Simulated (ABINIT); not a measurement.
GaSnAs: positron calculation (part 1 of 2)

The run: positron calculation of GaSnAs (P-6m2, 3 atoms in the cell). Method and program: Kohn-Sham DFT of a periodic cell, PBEsol, JTH PAW PBE v2.0 sp, no spin polarisation (ABINIT 10.8.3).

The structure was built on a prototype by a generator; it need not be a known phase. The geometry was changed: volume scaled by 1.04.

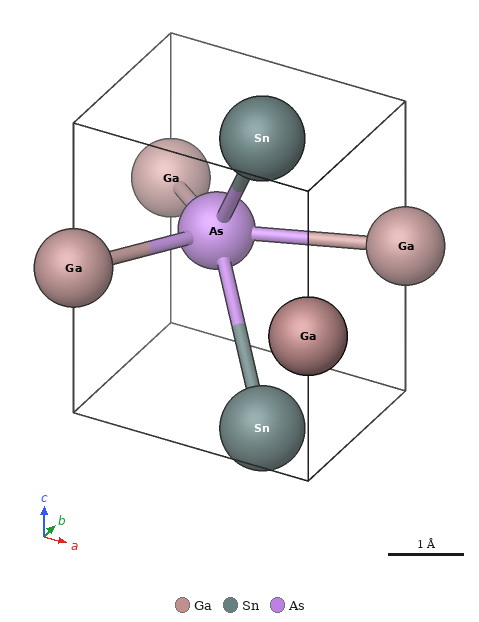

**Figure 1.** The structure as given in the input (ball-and-stick view of the cell of the calculation, seen slightly off an axis). An atom can appear more than once, as a periodic image.

**Key numbers**

| quantity | value |
| --- | --- |
| outcome | converged |
| space group (tolerance 0.01 Å) | P-6m2 (187) |
| electrons treated | 22 |
| free energy | −2424.2594 eV |
| positron lifetime (one of the program's estimates) | 207.5 ps |
| Fermi energy | 2.151 eV |
| gap on the k-point mesh | none (metallic) |
| pressure | −4.69 GPa |
| largest force (length of the vector) | under 0.001 eV/Å |
| hardware | 1 thread of Intel Xeon (Granite Rapids), 32 GiB of memory available, shared host |
| wall time | 18 s |
| peak memory | 0.12 GiB |

Points of doubt noted for this run: cutoff too low for stress; PAW basis incomplete for positron.

**The input**
```
# Datasets
ndtset 2

# Pseudopotentials
pp_dirpath "./"
pseudos "Ga.GGA_PBE-JTH.xml, Sn.GGA_PBE-JTH_sp.xml, As.GGA_PBE-JTH_sp.xml"

# Structure
acell 3*1.0 Angstrom
rprim
     4.5898856523     0.0000000000     0.0000000000
    -2.2949377604     3.9749586838     0.0000000000
     0.0000000000     0.0000000000     4.0526578785
ntypat 3
znucl 31 50 33
natom 3
typat 1 2 3
chkprim 0
chksymtnons 0
tolsym 1.0e-6
xred
            0.0            0.0            1/2
   0.6666700000   0.3333300000            0.0
   0.3333300000   0.6666700000            1/2

# Plane-wave basis
ecut 435.382180 eV
pawecutdg 32.0

# Exchange and correlation
ixc -116133

# SCF cycle
nstep 80

# Output
iomode 3
prteig 0
prtebands 0
prtwf 0

# Dataset 1: electrons
kptopt1 1
ngkpt1 5 5 5
nshiftk1 1
shiftk1 0.0 0.0 0.0
nband1 15
occopt1 4
tsmear1 0.00734986
tolvrs1 1.0e-10
prtden1 1

# Dataset 2: positron in the electrons' density
positron2 1
ixcpositron2 11
getden2 1
kptopt2 0
nkpt2 1
kpt2 0.0 0.0 0.0
nband2 1
occopt2 2
occ2 1.0
posocc2 1.0
toldfe2 1.0e-7
nline2 10
nnsclo2 2
optforces2 0
optstress2 0
prtden2 0
```

Launch command:
```bash
abinit run.abi > log 2>&1
```

**The program's output**
```
.Version 10.8.3 of ABINIT
 DATASET    1 : space group Pm (#  6); Bravais mP (primitive monocl.)
================================================================================
 Values of the parameters that define the memory need for DATASET  1.
     intxc =       0    ionmov =       0      iscf =      17    lmnmax =      18
     lnmax =       6     mgfft =      32  mpssoang =       3    mqgrid =    3001
     natom =       3  nloc_mem =       2    nspden =       1   nspinor =       1
    nsppol =       1      nsym =       2    n1xccc =       1    ntypat =       3
    occopt =       4   xclevel =       2
       mpw =        1534          nfft =       30720          nkpt =          39
 PAW method is used; the additional fine FFT grid is defined by:
   mgfftf=        48    nfftf =     92160
================================================================================
================================================================================

 DATASET    2 : space group Pm (#  6); Bravais mP (primitive monocl.)
================================================================================
 Values of the parameters that define the memory need for DATASET  2.
     intxc =       0    ionmov =       0      iscf =      17    lmnmax =      18
     lnmax =       6     mgfft =      32  mpssoang =       3    mqgrid =    3001
     natom =       3  nloc_mem =       2    nspden =       1   nspinor =       1
    nsppol =       1      nsym =       2    n1xccc =       1    ntypat =       3
    occopt =       2   xclevel =       2
       mpw =         766          nfft =       30720          nkpt =           1
 PAW method is used; the additional fine FFT grid is defined by:
   mgfftf=        48    nfftf =     92160
================================================================================
================================================================================

--------------------------------------------------------------------------------
------------- Echo of variables that govern the present computation ------------
--------------------------------------------------------------------------------
 -outvars: echo values of preprocessed input variables --------
            acell      1.8897261259E+00  1.8897261259E+00  1.8897261259E+00 Bohr
              amu      6.97230000E+01  1.18710000E+02  7.49215900E+01
          chkprim           0
      chksymtnons           0
             ecut      1.60000000E+01 Hartree
           getden1          0
           getden2          1
              ixc     -116133
      ixcpositron1          1
      ixcpositron2         11
           jdtset        1    2
           kptopt1          1
           kptopt2          0
         kptrlatt        5    0    0      0    5    0      0    0    5
          kptrlen1     3.82920674E+01
          kptrlen2     3.00000000E+01
            natom           3
            nband1         15
            nband2          1
           ndtset           2
            ngfft          32      32      30
          ngfftdg          48      48      40
             nkpt1         39
             nkpt2          1
            nline1          4
            nline2         10
           nnsclo1          0
           nnsclo2          2
            nstep          80
             nsym           2
           ntypat           3
           occopt1          4
           occopt2          2
        optforces1          2
        optforces2          0
        optstress1          1
        optstress2          0
        pawecutdg      3.20000000E+01 Hartree
         positron1          0
         positron2          1
           prtden1          1
           prtden2          0
        prtebands           0
           prteig           0
            prtwf           0
            rprim      4.5898856523E+00  0.0000000000E+00  0.0000000000E+00
                      -2.2949377604E+00  3.9749586838E+00  0.0000000000E+00
                       0.0000000000E+00  0.0000000000E+00  4.0526578785E+00
           shiftk1     0.00000000E+00  0.00000000E+00  0.00000000E+00
           shiftk2     5.00000000E-01  5.00000000E-01  5.00000000E-01
          spgroup           6
           toldfe1     0.00000000E+00 Hartree
           toldfe2     1.00000000E-07 Hartree
           tolsym      1.00000000E-06
           tolvrs1     1.00000000E-10
           tolvrs2     0.00000000E+00
           tsmear1     7.34986000E-03 Hartree
           tsmear2     1.00000000E-02 Hartree
            typat      1  2  3
           useylm           1
           xangst      0.0000000000E+00  0.0000000000E+00  2.0263289392E+00
                       2.2949674641E+00  1.3249729781E+00  0.0000000000E+00
                      -1.9572244710E-05  2.6499857057E+00  2.0263289392E+00
            xcart      0.0000000000E+00  0.0000000000E+00  3.8292067362E+00
                       4.3368599751E+00  2.5038360528E+00  0.0000000000E+00
                      -3.6986182171E-05  5.0077472214E+00  3.8292067362E+00
             xred      0.0000000000E+00  0.0000000000E+00  5.0000000000E-01
                       6.6667000000E-01  3.3333000000E-01  0.0000000000E+00
                       3.3333000000E-01  6.6667000000E-01  5.0000000000E-01
            znucl       31.00000   50.00000   33.00000

================================================================================

 chkinp: Checking input parameters for consistency, jdtset=   1.

 chkinp: Checking input parameters for consistency, jdtset=   2.

================================================================================
== DATASET  1 ==================================================================

--- !DatasetInfo
iteration_state: {dtset: 1, }
dimensions: {natom: 3, nkpt: 39, mband: 15, nsppol: 1, nspinor: 1, nspden: 1, mpw: 1534, }
cutoff_energies: {ecut:  16.0, pawecutdg:  32.0, }
electrons: {nelect:   2.20000000E+01, charge:   0.00000000E+00, occopt:   4.00000000E+00, tsmear:   7.34986000E-03, }
meta: {optdriver: 0, ionmov: 0, optcell: 0, iscf: 17, paral_kgb: 0, }
...

 Real(R)+Recip(G) space primitive vectors, cartesian coordinates (Bohr,Bohr^-1):
 R(1)=  8.6736268  0.0000000  0.0000000  G(1)=  0.1152920  0.0665637  0.0000000
 R(2)= -4.3368038  7.5115833  0.0000000  G(2)=  0.0000000  0.1331277  0.0000000
 R(3)=  0.0000000  0.0000000  7.6584135  G(3)=  0.0000000  0.0000000  0.1305753
 Unit cell volume ucvol=  4.9896609E+02 bohr^3
 Angles (23,13,12)=  9.00000000E+01  9.00000000E+01  1.19999938E+02 degrees

 Coarse grid specifications (used for wave-functions):

 getcut: wavevector=  0.0000  0.0000  0.0000  ngfft=  32  32  30
         ecut(hartree)=     16.000   => boxcut(ratio)=   2.04892

 Fine grid specifications (used for densities):

 getcut: wavevector=  0.0000  0.0000  0.0000  ngfft=  48  48  40
         ecut(hartree)=     32.000   => boxcut(ratio)=   2.05107

--- Pseudopotential description ------------------------------------------------
- pspini: atom type   1  psp file is ./Ga.GGA_PBE-JTH.xml
 Pseudopotential format is: paw10
 basis_size (lnmax)=  6 (lmn_size= 18), orbitals=   0   0   1   1   2   2
 Spheres core radius: rc_sph= 2.10359248
 Shapefunction is BESSEL type: shapef(r,l)=aa(1,l)*jl(q(1,l)*r)+aa(2,l)*jl(q(2,l)*r)
 Radius for shape functions =  1.80829011
 Compensation charge density is not taken into account in XC energy/potential

- pspini: atom type   2  psp file is ./Sn.GGA_PBE-JTH_sp.xml
 Pseudopotential format is: paw10
 basis_size (lnmax)=  5 (lmn_size= 13), orbitals=   0   0   1   1   2
 Spheres core radius: rc_sph= 2.70161971
 Shapefunction is SIN type: shapef(r)=[sin(pi*r/rshp)/(pi*r/rshp)]**2
 Radius for shape functions =  2.11181860
 Compensation charge density is not taken into account in XC energy/potential

- pspini: atom type   3  psp file is ./As.GGA_PBE-JTH_sp.xml
 Pseudopotential format is: paw10
 basis_size (lnmax)=  4 (lmn_size=  8), orbitals=   0   0   1   1
 Spheres core radius: rc_sph= 2.10391912
 Shapefunction is BESSEL type: shapef(r,l)=aa(1,l)*jl(q(1,l)*r)+aa(2,l)*jl(q(2,l)*r)
 Radius for shape functions =  1.80731519
 Compensation charge density is not taken into account in XC energy/potential

   1.94472162E+03                                ecore*ucvol(ha*bohr**3)
--------------------------------------------------------------------------------

================================================================================

--- !BeginCycle
iteration_state: {dtset: 1, }
solver: {iscf: 17, nstep: 80, nline: 4, wfoptalg: 10, }
tolerances: {tolvrs: 1.00E-10, }
...

     iter   Etot(hartree)      deltaE(h)  residm     nres2
 ETOT  1  -89.051979642220    -8.905E+01 3.364E-02 7.146E-01
 ETOT  2  -89.090295048756    -3.832E-02 1.750E-03 6.692E-02
 ETOT  3  -89.089935263138     3.598E-04 3.677E-04 8.624E-03
 ETOT  4  -89.089891095246     4.417E-05 2.691E-04 5.844E-04
 ETOT  5  -89.089891355885    -2.606E-07 2.245E-04 7.481E-05
 ETOT  6  -89.089891448606    -9.272E-08 7.540E-05 2.102E-06
 ETOT  7  -89.089891441153     7.453E-09 5.021E-05 4.097E-07
 ETOT  8  -89.089891442147    -9.943E-10 1.429E-05 3.278E-08
 ETOT  9  -89.089891442095     5.213E-11 9.181E-06 4.030E-09
 ETOT 10  -89.089891442091     4.462E-12 4.362E-06 6.057E-10
 ETOT 11  -89.089891442090     7.958E-13 1.633E-06 7.953E-11

 At SCF step   11       nres2   =  7.95E-11 < tolvrs=  1.00E-10 =>converged.

 Cartesian components of stress tensor (hartree/bohr^3)
  sigma(1 1)=  1.76757918E-04  sigma(3 2)=  0.00000000E+00
  sigma(2 2)=  1.76762166E-04  sigma(3 1)=  0.00000000E+00
  sigma(3 3)=  1.24640326E-04  sigma(2 1)=  3.78747783E-09

--- !ResultsGS
iteration_state: {dtset: 1, }
comment   : Summary of ground state results
lattice_vectors:
- [  8.6736268,   0.0000000,   0.0000000, ]
- [ -4.3368038,   7.5115833,   0.0000000, ]
- [  0.0000000,   0.0000000,   7.6584135, ]
lattice_lengths: [   8.67363,    8.67362,    7.65841, ]
lattice_angles: [ 90.000,  90.000, 120.000, ] # degrees, (23, 13, 12)
lattice_volume:   4.9896609E+02
convergence: {deltae:  7.958E-13, res2:  7.953E-11, residm:  1.633E-06, diffor: null, }
etotal    :  -8.90898914E+01
entropy   :   0.00000000E+00
fermie    :   7.90342389E-02
cartesian_stress_tensor: # hartree/bohr^3
- [  1.76757918E-04,   3.78747783E-09,   0.00000000E+00, ]
- [  3.78747783E-09,   1.76762166E-04,   0.00000000E+00, ]
- [  0.00000000E+00,   0.00000000E+00,   1.24640326E-04, ]
pressure_GPa:  -4.6893E+00
xred      :
- [  0.0000E+00,   0.0000E+00,   5.0000E-01, Ga]
- [  6.6667E-01,   3.3333E-01,   0.0000E+00, Sn]
- [  3.3333E-01,   6.6667E-01,   5.0000E-01, As]
cartesian_forces: # hartree/bohr
- [ -1.51029159E-06,   6.44821291E-07,  -0.00000000E+00, ]
- [  1.38811383E-06,  -8.04746186E-07,  -0.00000000E+00, ]
- [  1.22177764E-07,   1.59924895E-07,  -0.00000000E+00, ]
force_length_stats: {min:   2.01254511E-07, max:   1.64218610E-06, mean:   1.14931937E-06, }
...

 Integrated electronic density in atomic spheres:
```
